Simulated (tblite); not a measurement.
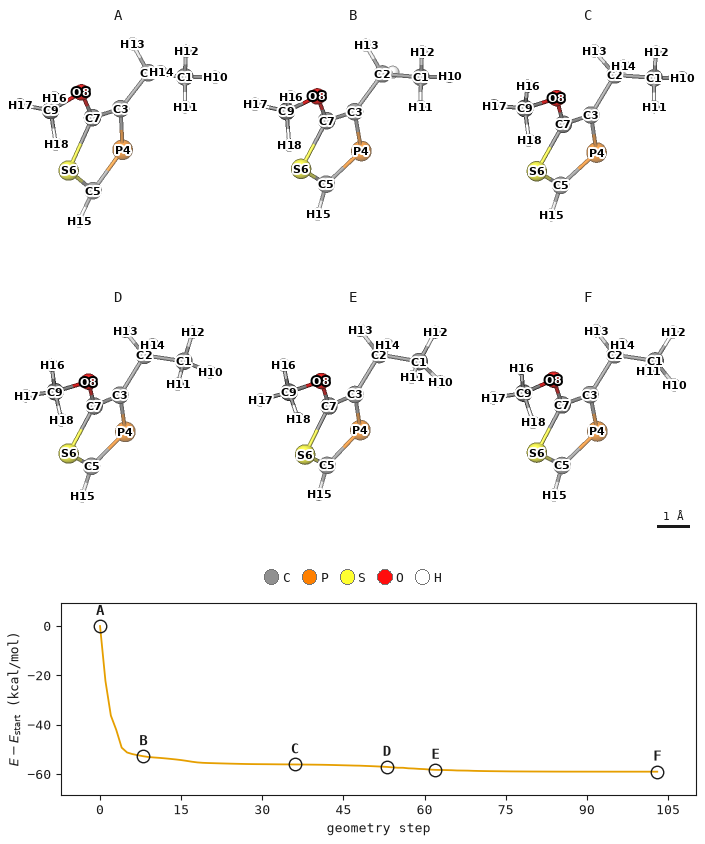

Frames of a relaxation of C$_{6}$H$_{9}$OPS, marked on the history of the run. A ball-and-stick model, seen from a free direction.

Method: GFN2-xTB geometry optimisation, gas phase (tblite). 

Q: Describe the path.

A: H10 moves most after the best rigid fit: 0.91 Å. Largest moves by element: H 0.91 Å, P 0.33 Å, C 0.25 Å, O 0.24 Å, S 0.07 Å. Among the contacts that change: P4–S6 2.562 → 2.936 Å, S6–C7 1.889 → 1.738 Å, C5–S6 1.828 → 1.717 Å, C7–O8 1.415 → 1.349 Å. Bond angles that change, for instance: P4–C5–H15 159.3° → 125.4°, C3–P4–C5 119.2° → 93.8°, P4–C5–S6 95.2° → 118.5°. Among other motions, torsion angles change about C1–C2 by about 65°, O8–C9 by about 25°. After 103 geometry steps the energy has fallen by 59.0 kcal/mol. From step 0 to 8: C5 moves most (0.31 Å), energy −52.7 kcal/mol. From step 8 to 36: H atoms move most (0.41 Å), energy −3.33 kcal/mol. From step 36 to 53: H10 moves most (0.41 Å), energy −0.99 kcal/mol. From step 53 to 62: H12 moves most (0.36 Å), energy −1.19 kcal/mol. From step 62 to 103: H11 moves most (0.23 Å), energy −0.74 kcal/mol.
